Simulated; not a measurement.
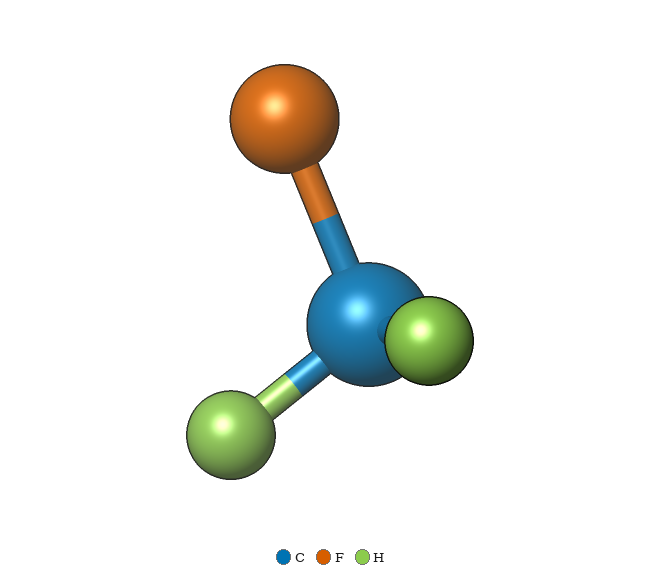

The species has charge −1 and is a spin singlet. Geometry: atoms displaced at random (about 0.06 Å) from a stationary point of PBE0-D4. Method: RHF-CCSD(T), frozen core/def2-TZVPPD.

Predict the main results.

The species is CH2F(-) (`[CH2-]F`).
- T1 diagnostic: 0.014

Run time: the CCSD(T)/def2-TZVPPD run behind this (4 atoms in its input) needed 23 s (wall time) on 2 threads (processor not recorded). The program was a development build.
